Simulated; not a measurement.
A series of calculations on GeSi$_{2}$H$_{8}$Se

### Relaxation

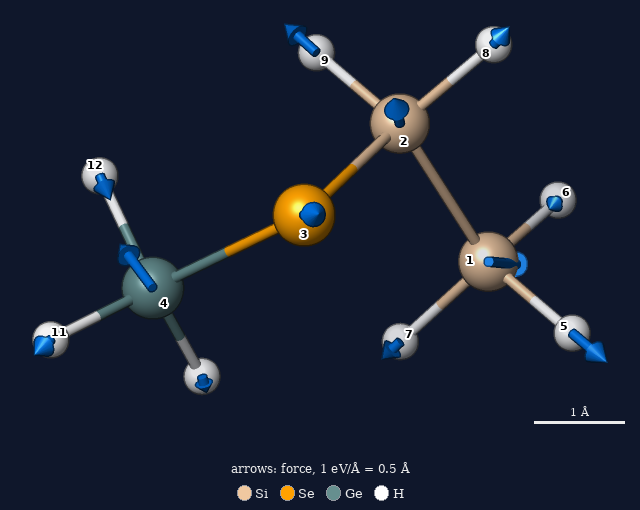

Starting geometry of GeSi₂H₈Se with the computed forces as blue arrows. A ball-and-stick model, seen at a tilt.

The run was meant to prepare an end point of a later path (torsion) calculation, from a guessed geometry; whether the relaxed structure still is that end point isn't judged here.

The calculation used RKS PBE-D4/def2-SVP. (no spin polarisation; force threshold 0.015 eV/Å; at most 40 steps)

**What follows when this structure is relaxed?**

It isn't relaxed: the largest force vector, on a Si atom, is 2.26 eV/Å. The final displacements follow the starting forces only in part (cosine between the two patterns 0.43). The atom that moves furthest after the best rigid fit is an H atom (0.18 Å). Largest moves by element: H 0.18 Å, Si 0.16 Å, Ge 0.13 Å, Se 0.08 Å. Among the contacts that change: Si–Si 2.198 → 2.354 Å, Ge–Se 2.303 → 2.383 Å, H–Si 1.439 → 1.505 Å, Ge–H 1.606 → 1.551 Å. Among the angles between lasting bonds that change: Se–Ge–H 112.0° → 105.4°, H–Ge–H 107.1° → 110.9°, Si–Si–H 112.8° → 109.2°. After 5 geometry steps the energy has fallen by 9.24 kcal/mol. Largest force component: 1.8 eV/Å at the start, 0.011 eV/Å at the end.

### Relaxation

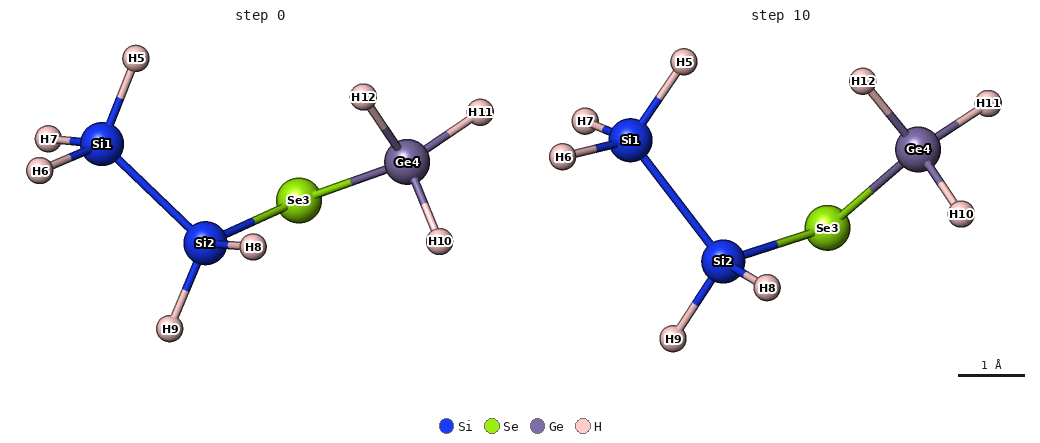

The structure of GeSi₂H₈Se before (left) and after (right) a relaxation, at one scale.

Style: ball-and-stick. Shown face on.

The run was meant to prepare an end point of a later path (torsion) calculation, from a guessed geometry; whether the relaxed structure still is that end point isn't judged here.

All numbers below come from RKS PBE-D4/def2-SVP. Settings: no spin polarisation; force threshold 0.015 eV/Å; at most 40 steps.

Describe what moved and what it gained.

The energy falls by 0.416 eV in 10 geometry steps. The largest force component goes from 1.7 to 0.0072 eV/Å. The largest move after the best rigid fit is that of H8, 0.63 Å. By element the largest moves are H 0.63 Å, Se 0.44 Å, Si 0.28 Å, Ge 0.24 Å. Near-neighbour distances that change, for instance: Si1–Si2 2.198 → 2.353 Å, Se3–Ge4 2.303 → 2.382 Å, Si1–H5 1.439 → 1.505 Å, Si2–H9 1.447 → 1.505 Å. Among the angles between lasting bonds that change: Se3–Ge4–H11 112.0° → 105.8°, Se3–Si2–H9 110.6° → 106.4°, H11–Ge4–H12 107.1° → 110.7°. Among other motions, groups turn about Si2–Se3 by about 30°. The run took 38 s on 2 threads of Arm Neoverse V2, with other jobs on the host, peak memory 0.21 GiB.

### Path

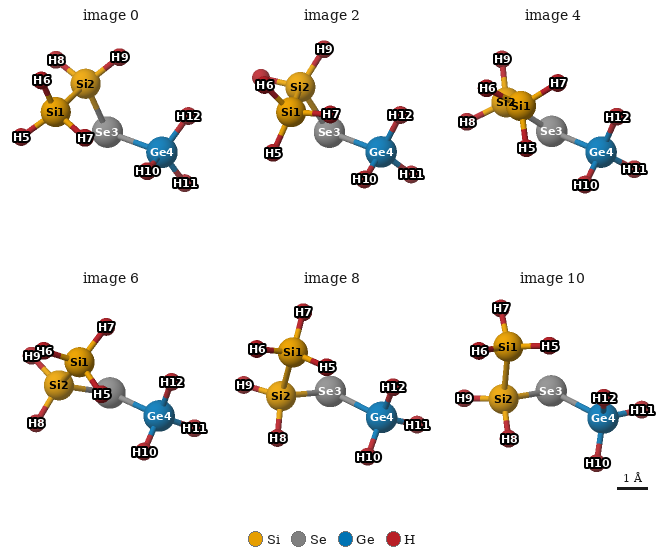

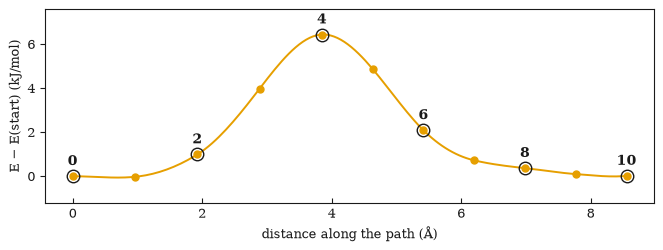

A search for the minimum-energy path of GeSi2H8Se by the nudged elastic band. Images are numbered from 0 (start) to 10 (end). The picture is a ball-and-stick view, seen from a free direction.

Level of theory: RKS PBE-D4/def2-SVP. Set-up: 9 movable images; climbing image; force threshold 0.03 eV/Å; iteration limit 35; starting path through a guess of the saddle point.

Question: Describe the mechanism and the energy profile.

Answer: The barrier is about 6.4 kJ/mol in both directions, with image 4 at the top; the ends have the same energy. The motion is a rotation about the Si2–Se3 bond by about 150°. No bond forms or breaks between the ends. Bond angles that change up to the highest image, for instance: Si2–Se3–Ge4 95.3° → 100.8°, Si1–Si2–Se3 111.0° → 116.3°. The band converged in 14 iterations, with a climbing image at the top.
